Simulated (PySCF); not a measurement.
# [BPH4]− (SMILES [BH2-]P): levels of theory compared

We compute a comparison of 3 runs (UM06-2X/STO-6G, NEVPT2(3,3)/STO-6G, UCCSDT/STO-6G) of [BPH4]−. 

Program for the calculation: PySCF 2.14.0.

6 further runs of the same task are left out: 6 set aside as unsound or not needed.

### 1 Starting point

[BPH4]− has 6 atoms, charge -1, and is taken as a doublet. As SMILES, `[BH2-]P`. The P2–H5 distance was set to 2.591 Å, away from the relaxed value. At this shape a bond of the SMILES string is far longer than usual.

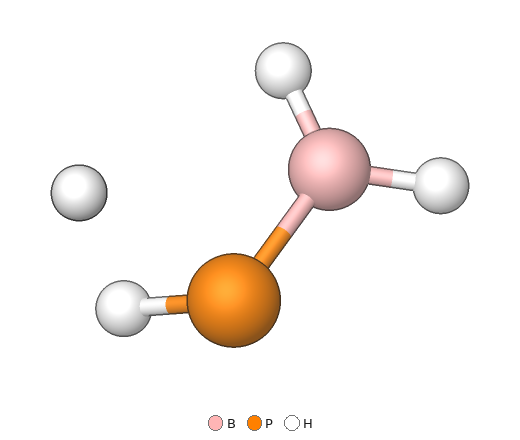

Viewed from a chosen angle; boron pink, phosphorus orange, hydrogen white.

### 2 The energy at UM06-2X/STO-6G (run 1)

The input, calc.py:

```python
from pyscf import gto, dft

molecule = gto.M(
    atom=[
    ('B', (0.871490, -1.459860, 0.533965)),
    ('P', (1.407660, 0.304020, 0.527685)),
    ('H', (-0.261660, -1.782010, 0.734705)),
    ('H', (1.700680, -2.288760, 0.331085)),
    ('H', (-0.421990, 1.553630, -0.816460)),
    ('H', (0.769620, 0.896130, 1.675935)),
],
    basis='sto-6g',
    spin=1,
    verbose=4,
    max_memory=1860,
    charge=-1,
)

mf = dft.UKS(molecule, xc='m06-2x')
mf.conv_tol = 1e-10
mf.grids.level = 5
mf.kernel()
if not mf.converged:
    mf = mf.newton().run(mf.mo_coeff, mf.mo_occ)

etot = mf.e_tot
print('Final energy', etot)
```

On the command line:

```console
$ OMP_NUM_THREADS=1 python calc.py
```

The program printed:

```text
PySCF version 2.14.0

[... 56 lines left out ...]
WARN: HOMO -0.105972273027956 >= LUMO -0.105972273027957
[... 54 lines left out ...]
converged SCF energy = -366.975986426911  <S^2> = 0.83869991  2S+1 = 2.0868157
Final energy -366.9759864269112
```

Wall time 11 s (1 thread of Intel Xeon Platinum 8375C at 2.90GHz (Ice Lake), shared host); peak memory 0.21 GiB.

### 3 The energy at NEVPT2(3,3)/STO-6G (run 2)

The input, mol.xyz:

```xyz
6

B      0.871490    -1.459860     0.533965
P      1.407660     0.304020     0.527685
H     -0.261660    -1.782010     0.734705
H      1.700680    -2.288760     0.331085
H     -0.421990     1.553630    -0.816460
H      0.769620     0.896130     1.675935
```

The input, calc.py:

```python
import numpy
from pyscf import gto, scf, mp, mcscf, mrpt

mol = gto.M(
    atom='mol.xyz',
    basis='sto-6g',
    spin=1,
    charge=-1,
    verbose=4,
    max_memory=1860,
)

hf = scf.ROHF(mol)
hf.conv_tol = 1e-10
hf.kernel()
if not hf.converged:
    hf = hf.newton().run(hf.mo_coeff, hf.mo_occ)

pt = mp.MP2(scf.addons.convert_to_uhf(hf)).run()
noons, natorbs = mcscf.addons.make_natural_orbitals(pt)
print('natural occupations', numpy.round(noons[:40], 4))
cas = mcscf.CASSCF(hf, 3, 3)
cas.fix_spin_(ss=0.75)
cas.natorb = True
cas.kernel(natorbs)
e_pt2 = mrpt.NEVPT(cas).kernel()
etot = cas.e_tot + e_pt2
print('E(%s) = %.9f' % ('NEVPT2', etot))
```

On the command line:

```console
$ OMP_NUM_THREADS=1 python calc.py
```

The program printed:

```text
PySCF version 2.14.0

[... 70 lines left out ...]
converged SCF energy = -366.158074651812
[... 55 lines left out ...]
1-step CASSCF converged in   4 macro ( 35 JK  12 micro) steps
[... 12 lines left out ...]
CASSCF energy = -366.188306479915
[... 24 lines left out ...]
Nevpt2 Energy = -0.071535673110180
E(NEVPT2) = -366.259842153
```

Wall time 1.2 s (1 thread of Intel Xeon Platinum 8375C at 2.90GHz (Ice Lake), shared host); peak memory 0.12 GiB.

### 4 The energy at UCCSDT/STO-6G (run 3)

The input, calc.py:

```python
from pyscf import gto, cc

system = gto.M(
    atom='''
B    0.871490  -1.459860   0.533965
P    1.407660   0.304020   0.527685
H   -0.261660  -1.782010   0.734705
H    1.700680  -2.288760   0.331085
H   -0.421990   1.553630  -0.816460
H    0.769620   0.896130   1.675935
''',
    verbose=3,
    charge=-1,
    basis='sto-6g',
    spin=1,
    max_memory=1860,
)

mf = system.UHF()
mf.conv_tol = 1e-10
mf.kernel()
if not mf.converged:
    mf = mf.newton().run(mf.mo_coeff, mf.mo_occ)

mycc = cc.CCSDT(mf, frozen=6)
mycc.kernel()
e_tot = mycc.e_tot
print('Final energy', e_tot)
```

On the command line:

```console
$ OMP_NUM_THREADS=1 python calc.py
```

The program printed:

```text
converged SCF energy = -366.156984751864  <S^2> = 0.81214047  2S+1 = 2.061204
_make_eris_incore_UCCSDT

WARN: A large `blksize_v_aaa` is being used, which may cause large memory consumption
      for storing contraction intermediates. If memory is sufficient, consider using
      `pyscf.cc.uccsdt_highm.UCCSDT` instead.

WARN: A large `blksize_v_aab` is being used, which may cause large memory consumption
      for storing contraction intermediates. If memory is sufficient, consider using
      `pyscf.cc.uccsdt_highm.UCCSDT` instead.

UCCSDT converged
E(UCCSDT) = -366.2842832115964   E_corr = -0.1272984597320506
E_corr(same-spin) = -0.0098662609189265
E_corr(oppo-spin) = -0.117432198813124
Final energy -366.2842832115964
```

Run time: 3.9 s. Hardware: 1 thread of Intel Xeon Platinum 8375C at 2.90GHz (Ice Lake), shared host; peak memory 0.12 GiB.

### 5 All runs side by side

```tsv
run	level	integration grid	active selection	energy (Eh)	HOMO energy (eV)	LUMO energy (eV)	⟨S²⟩	wall time
1	UM06-2X/STO-6G	5	–	-366.975986	4.02	9.19	0.839	11 s
2	NEVPT2(3,3)/STO-6G	–	mp2 natural orbitals	-366.259842	–	–	–	1.2 s
3	UCCSDT/STO-6G	–	–	-366.284283	3.84	12.63	0.812	3.9 s
```

### 6 Results

| quantity | value |
| --- | --- |
| run 3: total energy | -366.28428 Eh |
| run 3: HOMO energy (Hartree–Fock orbitals) (highest over α and β) | 3.84 eV |
| run 3: LUMO energy (Hartree–Fock orbitals) (lowest over α and β) | 12.63 eV |
| run 3: correlation energy (6 core orbitals frozen) | -127.3 mEh |
| run 3: ⟨S²⟩ of the reference determinant | 0.812 |
| run 3: T1 diagnostic | 0.068 |

In words: In runs 1, 2, 3 the HOMO lies above zero, so the outermost electron may be held by the basis alone. In runs 1, 2, 3 the basis is minimal, so the values are rough. All runs together took 16 s, the longest 11 s.
